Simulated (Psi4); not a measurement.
## SiHClF: energy and gradient calculation

- system: SiHClF, multiplicity 2
- method: MP2.5/6-31G**, UHF (Psi4 1.11)

The geometry comes from this level: GFN2-xTB.

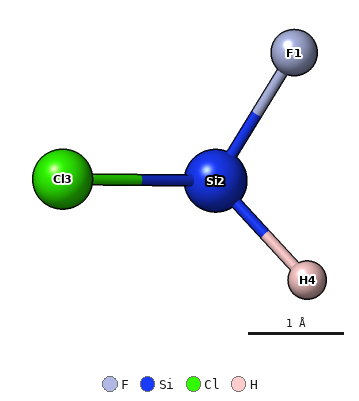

Fig. 1: The structure (ball-and-stick view, seen at a tilt; atoms are numbered from 1 in the order of the input). Bond lengths as drawn: Cl–Si 2.01 Å, F–Si 1.62 Å and H–Si 1.45 Å.

### The input (job.inp)
```
memory 1.6 GB

molecule mol {
  0 2
  F
  Si 1 R2
  Cl 2 R3 1 A3
  H 2 R4 1 A4 3 D4

  R2 = 1.619615
  R3 = 2.009339
  A3 = 105.90957
  R4 = 1.445121
  A4 = 102.93179
  D4 = -121.85938
}

set basis 6-31G**
set reference uhf
set freeze_core true
set mp_type df
set scf_type df

E = gradient('mp2.5')
```

Machine: 1 thread of Intel Xeon (Sapphire Rapids), 16 GiB of memory available, shared host.

Command:
```bash
psi4 job.inp job.out -n 1
```

### Log
```
Psi4 1.11 release

gradient() will perform analytic gradient computation.
    For method 'MP2.5', SCF Algorithm Type (re)set to DISK_DF.

   => Loading Basis Set <=

    Name: 6-31G**
    Role: ORBITAL
    Keyword: BASIS

         ---------------------------------------------------------
                                   SCF
                              UHF Reference
                        1 Threads,   1525 MiB Core
         ---------------------------------------------------------

  ==> Geometry <==

    Molecular point group: c1
    Full point group: C1

    Geometry (in Angstrom), charge = 0, multiplicity = 2:

       Center              X                  Y                   Z               Mass
    ------------   -----------------  -----------------  -----------------  -----------------
         F            0.014534166427     0.805569240936    -1.484798139707    18.998403162730
         SI           0.014534166427     0.805569240936     0.134816860293    27.976926534650
         CL           0.014534166427    -1.126803108229     0.685616570810    34.968852682000
         H           -1.181743205785     1.549010151871     0.458221815917     1.007825032230

  Running in c1 symmetry.

  Rotational constants: A =      0.74253  B =      0.14489  C =      0.12351 [cm^-1]
  Rotational constants: A =  22260.39051  B =   4343.60114  C =   3702.82863 [MHz]
  Nuclear repulsion =  141.879685706433094

  Charge       = 0
  Multiplicity = 2
  Electrons    = 41
  Nalpha       = 21
  Nbeta        = 20

  ==> Algorithm <==

  SCF Algorithm Type is DISK_DF.
  DIIS enabled.
  MOM disabled.
  Fractional occupation disabled.
  Guess Type is SAD.
  Energy threshold   = 1.00e-10
  Density threshold  = 1.00e-10
  Integral threshold = 1.00e-12

  ==> Primary Basis <==

  Basis Set: 6-31G**
    Blend: 6-31G**
    Number of shells: 25
    Number of basis functions: 58
    Number of Cartesian functions: 58
    Spherical Harmonics?: false
    Max angular momentum: 2

   => Loading Basis Set <=

    Name: (6-31G** AUX)
    Role: JKFIT
    Keyword: DF_BASIS_SCF

  ==> Integral Setup <==

  ==> DiskDFJK: Density-Fitted J/K Matrices <==

    J tasked:                  Yes
    K tasked:                  Yes
    wK tasked:                  No
    Integrals threads:           1
    Memory [MiB]:             1144
    Algorithm:                Core
    Integral Cache:           SAVE
    Schwarz Cutoff:          1E-12
    Fitting Condition:       1E-10

   => Auxiliary Basis Set <=

  Basis Set: (6-31G** AUX)
    Blend: CC-PVDZ-JKFIT
    Number of shells: 105
    Number of basis functions: 366
    Number of Cartesian functions: 366
    Spherical Harmonics?: false
    Max angular momentum: 3

  Minimum eigenvalue in the overlap matrix is 7.1653667083E-03.
  Reciprocal condition number of the overlap matrix is 1.3757227060E-03.
    Using symmetric orthogonalization.

  ==> Pre-Iterations <==

  SCF Guess: Superposition of Atomic Densities via on-the-fly atomic UHF (no occupation information).

   -------------------------
    Irrep   Nso     Nmo
   -------------------------
     A         58      58
   -------------------------
    Total      58      58
   -------------------------

  ==> Iterations <==

                           Total Energy        Delta E     RMS |[F,P]|

   @DF-UHF iter SAD:  -847.91341402689363   -8.47913e+02   0.00000e+00
   @DF-UHF iter   1:  -848.43400627149845   -5.20592e-01   5.44428e-03 ADIIS/DIIS
   @DF-UHF iter   2:  -848.46931603817961   -3.53098e-02   3.38905e-03 ADIIS/DIIS
   @DF-UHF iter   3:  -848.48191114574024   -1.25951e-02   4.51719e-04 ADIIS/DIIS
   @DF-UHF iter   4:  -848.48277978663259   -8.68641e-04   1.32454e-04 ADIIS/DIIS
   @DF-UHF iter   5:  -848.48286196386573   -8.21772e-05   4.52389e-05 DIIS
   @DF-UHF iter   6:  -848.48287541815330   -1.34543e-05   1.42596e-05 DIIS
   @DF-UHF iter   7:  -848.48287698596300   -1.56781e-06   4.14441e-06 DIIS
   @DF-UHF iter   8:  -848.48287711236355   -1.26401e-07   1.11588e-06 DIIS
   @DF-UHF iter   9:  -848.48287712106423   -8.70068e-09   4.18449e-07 DIIS
   @DF-UHF iter  10:  -848.48287712245281   -1.38857e-09   1.44592e-07 DIIS
   @DF-UHF iter  11:  -848.48287712262356   -1.70758e-10   4.32922e-08 DIIS
   @DF-UHF iter  12:  -848.48287712263823   -1.46656e-11   1.46983e-08 DIIS
   @DF-UHF iter  13:  -848.48287712264039   -2.16005e-12   5.15150e-09 DIIS
   @DF-UHF iter  14:  -848.48287712264050   -1.13687e-13   2.14930e-09 DIIS
   @DF-UHF iter  15:  -848.48287712264073   -2.27374e-13   9.97266e-10 DIIS
   @DF-UHF iter  16:  -848.48287712263959    1.13687e-12   3.44298e-10 DIIS
   @DF-UHF iter  17:  -848.48287712263993   -3.41061e-13   1.03920e-10 DIIS
   @DF-UHF iter  18:  -848.48287712264039   -4.54747e-13   3.68980e-11 DIIS
  Energy and wave function converged.

  ==> Post-Iterations <==

   @Spin Contamination Metric:   3.152482585E-03
   @S^2 Expected:                7.500000000E-01
   @S^2 Observed:                7.531524826E-01
   @S   Expected:                5.000000000E-01
   @S   Observed:                5.000000000E-01

    Orbital Energies [Eh]
    ---------------------

    Alpha Occupied:

       1A   -104.832981     2A    -68.863965     3A    -26.294697
       4A    -10.570467     5A     -8.040378     6A     -8.036909
       7A     -8.036313     8A     -6.216244     9A     -4.326610
      10A     -4.319533    11A     -4.318098    12A     -1.585406
      13A     -1.127782    14A     -0.773788    15A     -0.675042
      16A     -0.666404    17A     -0.639605    18A     -0.551402
      19A     -0.506115    20A     -0.488561    21A     -0.366250

    Alpha Virtual:

      22A      0.114211    23A      0.146851    24A      0.234262
      25A      0.270616    26A      0.339297    27A      0.365564
      28A      0.467653    29A      0.557303    30A      0.649988
      31A      0.659174    32A      0.709719    33A      0.739521
      34A      0.751325    35A      0.790427    36A      0.879026
      37A      1.042684    38A      1.125522    39A      1.132394
      40A      1.199440    41A      1.225746    42A      1.364996
      43A      1.556231    44A      1.581012    45A      1.609626
      46A      1.620611    47A      1.867664    48A      2.128770
      49A      2.138680    50A      2.206379    51A      2.301244
      52A      2.406555    53A      2.496282    54A      2.980580
      55A      3.187817    56A      3.260334    57A      4.467770
      58A      4.684694

    Beta Occupied:

       1A   -104.831840     2A    -68.857898     3A    -26.291520
       4A    -10.569217     5A     -8.037758     6A     -8.035802
       7A     -8.034449     8A     -6.206324     9A     -4.315687
      10A     -4.314613    11A     -4.305938    12A     -1.576774
      13A     -1.117831    14A     -0.749848    15A     -0.664744
      16A     -0.648679    17A     -0.615390    18A     -0.530452
      19A     -0.488832    20A     -0.484356

    Beta Virtual:

      21A      0.032513    22A      0.140203    23A      0.172881
      24A      0.251880    25A      0.290465    26A      0.378319
      27A      0.397236    28A      0.487246    29A      0.566930
      30A      0.655851    31A      0.665690    32A      0.728045
      33A      0.765132    34A      0.773109    35A      0.843898
      36A      0.905675    37A      1.055880    38A      1.130967
      39A      1.139041    40A      1.206260    41A      1.238580
      42A      1.384003    43A      1.560712    44A      1.588829
      45A      1.620782    46A      1.622763    47A      1.870685
      48A      2.130800    49A      2.140633    50A      2.213280
      51A      2.306900    52A      2.421472    53A      2.507672
      54A      2.991552    55A      3.194398    56A      3.274664
      57A      4.470517    58A      4.687095

    Final Occupation by Irrep:
              A
    DOCC [    20 ]
    SOCC [     1 ]
    NA   [    21 ]
    NB   [    20 ]

  @DF-UHF Final Energy:  -848.48287712264039

   => Energetics <=

    Nuclear Repulsion Energy =            141.8796857064330936
    One-Electron Energy =               -1458.8106224069547352
    Two-Electron Energy =                 468.4480595778812813
    Total Energy =                       -848.4828771226403887

  UHF NO Occupations:
  HONO-2 :   19  A 1.9997678
  HONO-1 :   20  A 1.9988880
  HONO-0 :   21  A 1.0000000
  LUNO+0 :   22  A 0.0011120
  LUNO+1 :   23  A 0.0002322
  LUNO+2 :   24  A 0.0001291
  LUNO+3 :   25  A 0.0000389

Computation Completed

Properties will be evaluated at   0.000000,   0.000000,   0.000000 [a0]

Properties computed using the SCF density matrix

 Multipole Moments:

 ------------------------------------------------------------------------------------
     Multipole            Electronic (a.u.)      Nuclear  (a.u.)        Total (a.u.)
 ------------------------------------------------------------------------------------

 L = 1.  Multiply by 2.5417464519 to convert [e a0] to [Debye]
 Dipole X            :          1.1557863           -1.1345472            0.0212391
 Dipole Y            :         -1.1665771            1.7412879            0.5747108
 Dipole Z            :         -0.6546154            1.2055627            0.5509473
 Magnitude           :                                                    0.7964211

 ------------------------------------------------------------------------------------

	total time  =          1 seconds =       0.02 minutes
  Constructing Basis Sets for DFOCC...

   => Loading Basis Set <=

    Name: (6-31G** AUX)
    Role: JKFIT
    Keyword: DF_BASIS_SCF

   => Loading Basis Set <=

    Name: (6-31G** AUX)
    Role: RIFIT
    Keyword: DF_BASIS_CC

  Module DFOCC Options:
  ----------------------------------------------------------------------------
  ACTIVE                        => (empty)
  BASIS_RELATIVISTIC            => (empty)
  BENCH                         => (empty)
  CC_DIIS_MAX_VECS              => (empty)
  CC_DIIS_MIN_VECS              => (empty)
  CC_LAMBDA                     => (empty)
  CC_MAXITER                    => (empty)
  CC_TYPE                       => (empty)
  CHOLESKY                      => (empty)
  CHOLESKY_TOLERANCE            => (empty)
  CI_TYPE                       => (empty)
  COMPUT_S2                     => (empty)
  CUBEPROP_BASIS_FUNCTIONS      => (empty)
  CUBEPROP_FILEPATH             => (empty)
  CUBEPROP_ISOCONTOUR_THRESHOLD => (empty)
  CUBEPROP_ORBITALS             => (empty)
  CUBEPROP_TASKS                => (empty)
  CUBIC_BASIS_TOLERANCE         => (empty)
  CUBIC_BLOCK_MAX_POINTS        => (empty)
  CUBIC_GRID_OVERAGE            => (empty)
  CUBIC_GRID_SPACING            => (empty)
  CUTOFF                        => (empty)
  DDX                           => (empty)
  DEBUG                         => (empty)
  DERTYPE                       => FIRST           !
  DF_BASIS_CC                   => (empty)
  DIE_IF_NOT_CONVERGED          => (empty)
  DKH_ORDER                     => (empty)
  DOCC                          => (empty)
  DO_DIIS                       => (empty)
  DO_LEVEL_SHIFT                => (empty)
  DO_SCS                        => FALSE           !
  DO_SOS                        => FALSE           !
  E3_SCALE                      => (empty)
  EKT_IP                        => (empty)
  EXTERNAL_POTENTIAL_SYMMETRY   => (empty)
  E_CONVERGENCE                 => 1e-08           !
  FREEZE_CORE                   => TRUE            !
  FREEZE_CORE_POLICY            => (empty)
  FROZEN_DOCC                   => (empty)
  FROZEN_UOCC                   => (empty)
  HESS_TYPE                     => (empty)
  INTEGRAL_CUTOFF               => (empty)
  INTEGRAL_PACKAGE              => (empty)
  LEVEL_SHIFT                   => (empty)
  LINEQ_SOLVER                  => (empty)
  LITERAL_CFOUR                 => (empty)
  LS_THC_BASIS_TOLERANCE        => (empty)
  LS_THC_DF                     => (empty)
  LS_THC_PRUNING_SCHEME         => (empty)
  LS_THC_RADIAL_POINTS          => (empty)
  LS_THC_SPHERICAL_POINTS       => (empty)
  LS_THC_S_EPSILON              => (empty)
  LS_THC_WEIGHTS_TOLERANCE      => (empty)
  MAT_NUM_COLUMN_PRINT          => (empty)
  MAX_MOGRAD_CONVERGENCE        => (empty)
  MAX_RADIAL_MOMENT             => (empty)
  MBIS_D_CONVERGENCE            => (empty)
  MBIS_MAXITER                  => (empty)
  MBIS_PRUNING_SCHEME           => (empty)
  MBIS_RADIAL_POINTS            => (empty)
  MBIS_SPHERICAL_POINTS         => (empty)
  MOLDEN_WITH_VIRTUAL           => (empty)
  MOLDEN_WRITE                  => (empty)
  MO_DIIS_NUM_VECS              => (empty)
  MO_MAXITER                    => (empty)
  MO_STEP_MAX                   => (empty)
  MP2_AMP_TYPE                  => (empty)
  MP2_OS_SCALE                  => (empty)
  MP2_SOS_SCALE                 => (empty)
  MP2_SOS_SCALE2                => (empty)
  MP2_SS_SCALE                  => (empty)
  MP2_TYPE                      => (empty)
  MP_TYPE                       => DF              !
  NAT_ORBS                      => FALSE           !
  NUM_FROZEN_DOCC               => (empty)
  NUM_FROZEN_UOCC               => (empty)
  NUM_GPUS                      => (empty)
  OCC_ORBS_PRINT                => (empty)
  OEPROP                        => (empty)
  OO_SCALE                      => (empty)
  OPT_METHOD                    => (empty)
  ORBITAL_OPTIMIZER_PACKAGE     => (empty)
  ORB_OPT                       => FALSE           !
  ORB_RESP_SOLVER               => (empty)
  ORTH_TYPE                     => (empty)
  PARENT_SYMMETRY               => (empty)
  PCG_BETA_TYPE                 => (empty)
  PCG_CONVERGENCE               => (empty)
  PCG_MAXITER                   => (empty)
  PCM                           => (empty)
  PE                            => (empty)
  PPL_TYPE                      => (empty)
  PRINT                         => (empty)
  PRINT_NOONS                   => (empty)
  PROPERTIES                    => (empty)
  PROPERTIES_ORIGIN             => (empty)
  PUREAM                        => (empty)
  QCHF                          => (empty)
  QC_MODULE                     => (empty)
  RAS1                          => (empty)
  RAS2                          => (empty)
  RAS3                          => (empty)
  RAS4                          => (empty)
  READ_SCF_3INDEX               => (empty)
  REGULARIZATION                => (empty)
  REG_PARAM                     => (empty)
  RELATIVISTIC                  => (empty)
  REMP_A                        => (empty)
  RESTRICTED_DOCC               => (empty)
  RESTRICTED_UOCC               => (empty)
  RMS_MOGRAD_CONVERGENCE        => (empty)
  R_CONVERGENCE                 => (empty)
  SCF_TYPE                      => DISK_DF         !
  SCREENING                     => (empty)
  SCS_TYPE                      => (empty)
  SOCC                          => (empty)
  SOS_TYPE                      => (empty)
  TRIPLES_IABC_TYPE             => (empty)
  WFN                           => (empty)
  WFN_TYPE                      => DF-OMP2.5       !
  WRITER_FILE_LABEL             => (empty)
  ZORA_BASIS_TOLERANCE          => (empty)
  ZORA_NR_DEBUG                 => (empty)
  ZORA_PRUNING_SCHEME           => (empty)
  ZORA_RADIAL_POINTS            => (empty)
  ZORA_SPHERICAL_POINTS         => (empty)

	Warning: cc_lambda option is changed to TRUE
	For this residual convergence, default PCG convergence is:     1.00e-07
	For this energy convergence, default residual convergence is:     3.16e-07

 ==============================================================================
 ==============================================================================
 ==============================================================================

                    DF-MP2.5

 ==============================================================================
 ==============================================================================
 ==============================================================================

	MO spaces...

	 FC   AOCC   BOCC  AVIR   BVIR   FV
	------------------------------------------
	 11    10     9    37     38     0

	Number of basis functions in the DF-CC basis: 222
	Reading DF integrals from disk ...
	Number of basis functions in the DF-HF basis: 366

	Total memory requirement for DF+CC int:      7.29 MB

	Computing DF-MP2 energy ...
	=======================================================================
	Nuclear Repulsion Energy (a.u.)    :   141.87968570643309
	DF-HF Energy (a.u.)                :  -848.48287712264039
	REF Energy (a.u.)                  :  -848.48287712264039
	Alpha-Alpha Contribution (a.u.)    :    -0.05114117557134
	Alpha-Beta Contribution (a.u.)     :    -0.27293587229554
	Beta-Beta Contribution (a.u.)      :    -0.04864109079503
	Scaled_SS Correlation Energy (a.u.):    -0.03326075545546
	Scaled_OS Correlation Energy (a.u.):    -0.32752304675465
	DF-SCS-MP2 Total Energy (a.u.)     :  -848.84366092485050
	DF-SOS-MP2 Total Energy (a.u.)     :  -848.83769375662462
	DF-SCS(N)-MP2 Total Energy (a.u.)  :  -848.65849391144513
	DF-MP2 Correlation Energy (a.u.)   :    -0.37271813866190
	DF-MP2 Total Energy (a.u.)         :  -848.85559526130226
	=======================================================================

	=======================================================================
	================ MP2.5 FINAL RESULTS ==================================
	=======================================================================
	Nuclear Repulsion Energy (a.u.)    :   141.87968570643309
	SCF Energy (a.u.)                  :  -848.48287712264039
	REF Energy (a.u.)                  :  -848.48287712264039
	Alpha-Alpha Contribution (a.u.)    :    -0.04987319415699
	Alpha-Beta Contribution (a.u.)     :    -0.28389776102440
	Beta-Beta Contribution (a.u.)      :    -0.04712978278744
	DF-MP3 Correlation Energy (a.u.)   :    -0.38908333727591
	DF-MP3 Total Energy (a.u.)         :  -848.87196045991629
	DF-MP2.5 Correlation Energy (a.u.) :    -0.38090073796883
	DF-MP2.5 Total Energy (a.u.)       :  -848.86377786060928
	=======================================================================

	Computing unrelaxed response density matrices...

	Forming independent-pairs...
	Number of alpha independent-pairs:777
	Number of beta independent-pairs :760
	Computing the generalized Fock matrix (GFM)...
	Computing the orbital gradient...
	Forming effective orbital gradient...
	Solving orbital Z-vector equations...

	            PCG Solver
	   ------------------------------
	Iter     RMS Z Vector        RMS Residual
	----    ---------------    ---------------
	  1         3.37e-04         4.38e-04
	  2         3.00e-04         9.29e-05
	  3         5.99e-05         3.59e-05
	  4         1.69e-05         1.16e-05
	  5         7.32e-06         3.97e-06
	  6         1.98e-06         1.53e-06
	  7         8.39e-07         5.75e-07
	  8         3.45e-07         1.93e-07
	  9         8.69e-08         5.95e-08

	Computing the relaxed PDMs and GFM...

	total time  =          1 seconds =       0.02 minutes

	Forming Gamma^tilde...
	Backtransforming OPDM, TPDM, and GFM to the AO basis...

	total time  =          0 seconds =       0.00 minutes
    Molecular point group: c1
    Full point group: C1

    Geometry (in Bohr), charge = 0, multiplicity = 2:

       Center              X                  Y                   Z
    ------------   -----------------  -----------------  -----------------
         F            0.027465594010     1.522305240462    -2.805861835636
         SI           0.027465594010     1.522305240462     0.254766943048
         CL           0.027465594010    -2.129349271867     1.295627545906
         H           -2.233171009553     2.927204952591     0.865913736793

  -Total gradient:
     Atom            X                  Y                   Z
    ------   -----------------  -----------------  -----------------
       1       -0.004241018361    -0.001272104366    -0.002167535837
       2       -0.009839172452    -0.009995967139     0.020697115101
       3        0.002935248619     0.013452681309    -0.008423333953
       4        0.011144942195    -0.002184609805    -0.010106245312

    Psi4 run time: 0:00:03.12
```

### Results in brief

- outcome: converged
- total energy: −848.863778 hartree
- SCF energy: −848.482877 hartree
- MP2 energy: −848.855595 hartree
- correlation energy: −0.380901 hartree
- basis functions: 58
- largest force: 1.286 eV/Å
- ⟨S²⟩: 0.753
- wall time: 4.2 s
- peak memory: 0.62 GiB
